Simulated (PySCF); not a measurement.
## C5H10O2Si: NMR shielding calculation

The run: NMR shielding calculation of C5H10O2Si. Method and program: GIAO PBE0/pcSseg-1 NMR shielding, non-relativistic, gas phase (PySCF 2.14.0).

The geometry comes from this level: GFN2-xTB. It belongs to a series of runs on one base structure; here: terminal C group replaced by H. Figures and captions count atoms from 1; the log counts them from 0 in places.

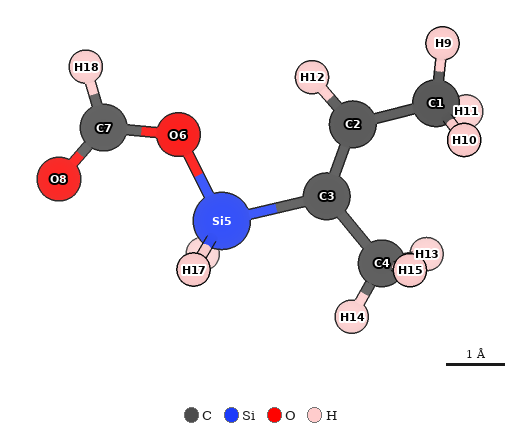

*The structure (ball-and-stick view, seen on its broad side; atoms are numbered from 1 in the order of the input).*

Bond lengths as drawn: C–C 1.34 to 1.50 Å, C–H 1.08 to 1.11 Å, C–O 1.19 to 1.30 Å, C–Si 1.87 Å, H–Si 1.46 Å and O–Si 1.68 Å.

Input file:
```
{"job": {"kind": "nmr", "xc": "PBE0", "basis": "pcSseg-1"}, "charge": 0, "multiplicity": 1}
C      2.419030     1.123407     0.040324
C      0.953415     0.833573     0.003501
C      0.424934    -0.392536     0.006907
C      1.308653    -1.607109     0.053792
Si    -1.419829    -0.722153    -0.032082
O     -2.078865     0.821160    -0.034334
C     -3.368879     1.011131    -0.077555
O     -4.199293     0.154014    -0.125354
H      2.604826     2.178469     0.221397
H      2.908766     0.539484     0.818849
H      2.882443     0.850705    -0.909115
H      0.295067     1.689250    -0.036211
H      2.052736    -1.573376    -0.740543
H      0.726451    -2.516906    -0.054408
H      1.841128    -1.653216     1.003485
H     -1.850053    -1.405435    -1.250447
H     -1.897082    -1.413857     1.164202
H     -3.612207     2.089714    -0.064066
```

The first line tells a small driver script what to run in PySCF; the rest is the geometry in Å.

Launched with:
```bash
OMP_NUM_THREADS=1 python <driver script> task.json out
```

Output:
```
coarse grid: 15432 points
cycle   1  E = -635.7064810329  dE =  1.115e+00  |g| = 9.483e-01  |ddm| = 3.788e+00
cycle   2  E = -635.4192436359  dE =  2.872e-01  |g| = 1.565e+00  |ddm| = 1.580e+00
cycle   3  E = -635.8663235498  dE = -4.471e-01  |g| = 2.712e-01  |ddm| = 1.068e+00
cycle   4  E = -635.8793921809  dE = -1.307e-02  |g| = 7.969e-02  |ddm| = 2.114e-01
cycle   5  E = -635.8803931021  dE = -1.001e-03  |g| = 2.110e-02  |ddm| = 5.056e-02
cycle   6  E = -635.8804868743  dE = -9.377e-05  |g| = 4.861e-03  |ddm| = 1.799e-02
cycle   7  E = -635.8804920581  dE = -5.184e-06  |g| = 1.204e-03  |ddm| = 5.112e-03
final grid: 144104 points
cycle   8  E = -635.9483518704  dE = -2.270e-05  |g| = 1.289e-02  |ddm| = 2.824e-02
cycle   9  E = -635.9483120213  dE =  3.985e-05  |g| = 1.953e-02  |ddm| = 2.046e-02
cycle  10  E = -635.9483833661  dE = -7.134e-05  |g| = 2.733e-03  |ddm| = 1.239e-02
cycle  11  E = -635.9483847922  dE = -1.426e-06  |g| = 4.419e-04  |ddm| = 1.795e-03
cycle  12  E = -635.9483848227  dE = -3.053e-08  |g| = 1.528e-04  |ddm| = 3.840e-04
cycle  13  E = -635.9483848275  dE = -4.784e-09  |g| = 3.977e-05  |ddm| = 1.430e-04
cycle  14  E = -635.9483848278  dE = -3.113e-10  |g| = 1.714e-05  |ddm| = 4.850e-05
```

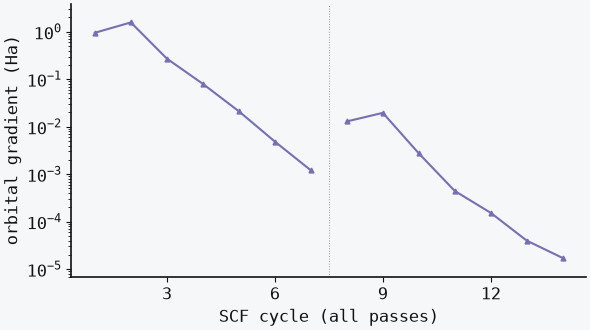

*Convergence of the self-consistent field: orbital gradient against the SCF cycle. The dotted line marks the change from a coarse to the final integration grid.*

The first 7 cycles use a coarse grid, the final grid takes over at cycle 8, and the field converges after 14 cycles in all.

```
converged SCF energy = -635.9483848278

GIAO shielding tensors (ppm)
atom      isotropic    diamagn.    paramagn.     s11        s22        s33       span
  0 C      170.223     248.798     -78.575    152.885    174.421    183.362     30.476
  1 C       35.770     256.296    -220.525    -90.669     37.130    160.850    251.519
  2 C       52.488     265.460    -212.972    -53.974     43.114    168.324    222.298
  3 C      171.797     247.871     -76.074    155.742    177.358    182.290     26.549
  4 Si     384.622     884.174    -499.552    354.572    370.504    428.789     74.216
  5 O      139.995     402.694    -262.699    -10.418    207.391    223.013    233.430
  6 C       21.793     242.848    -221.055    -77.877     64.225     79.031    156.908
  7 O     -129.232     401.527    -530.759   -398.155   -243.987    254.446    652.601
  8 H       29.708      28.699       1.008     25.384     28.156     35.582     10.198
  9 H       29.855      30.163      -0.309     25.522     29.363     34.679      9.157
 10 H       29.880      29.469       0.412     25.690     28.082     35.869     10.180
 11 H       24.784      35.729     -10.945     21.158     23.507     29.688      8.530
 12 H       29.949      30.595      -0.646     25.634     28.595     35.618      9.984
 13 H       30.209      30.825      -0.617     25.430     29.870     35.325      9.895
 14 H       29.916      30.336      -0.420     25.854     27.901     35.992     10.138
 15 H       26.488      31.799      -5.311     23.020     25.677     30.767      7.748
 16 H       26.515      31.756      -5.240     23.015     25.703     30.828      7.813
 17 H       23.581      25.140      -1.559     18.705     23.903     28.136      9.431
```

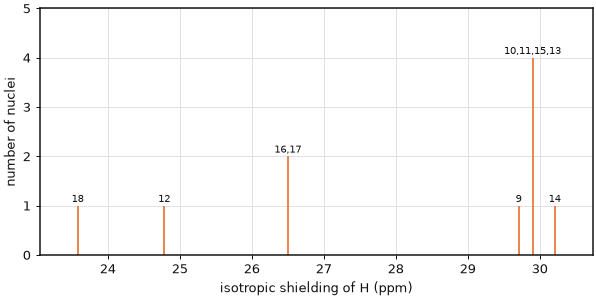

*Isotropic shieldings of the hydrogen nuclei in this fixed geometry, labelled by atom number; shielding grows to the right, so chemical shift grows to the left.*

The least shielded is H18 (23.6 ppm), the most shielded H14 (30.2 ppm).

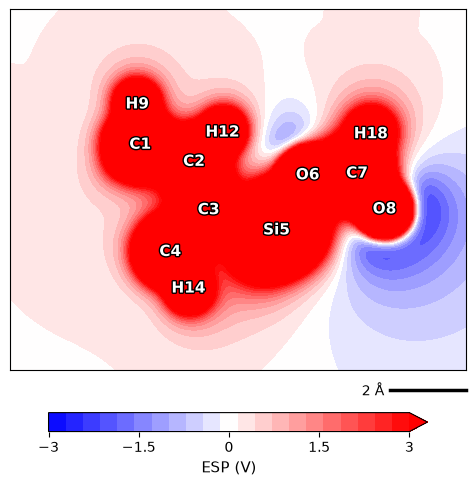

*Electrostatic potential on the plane of atoms C3, C2 and H12.*

Atoms in the plane: C, Si, O and H.

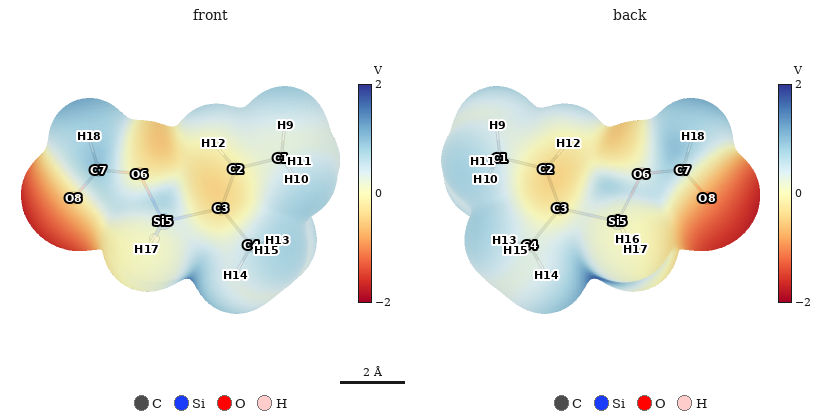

*The molecular electrostatic potential painted on the density surface at 0.002 e/bohr³, seen face on and from behind; red is negative and blue positive.*

Results in brief:

```tsv
quantity	value
outcome	converged
total energy	−635.948385 hartree
HOMO	−7.30 eV
LUMO	−0.25 eV
dipole moment	3.21 D
isotropic shielding, C	21.8 to 171.8 ppm
isotropic shielding, Si	384.6 ppm
isotropic shielding, O	−129.2 to 140.0 ppm
isotropic shielding, H	23.6 to 30.2 ppm
hardware	1 CPU thread, shared host
wall time	39 s
peak memory	0.9 GiB
```

Hardware: one thread of Arm Neoverse V2. The machine was shared with other jobs.
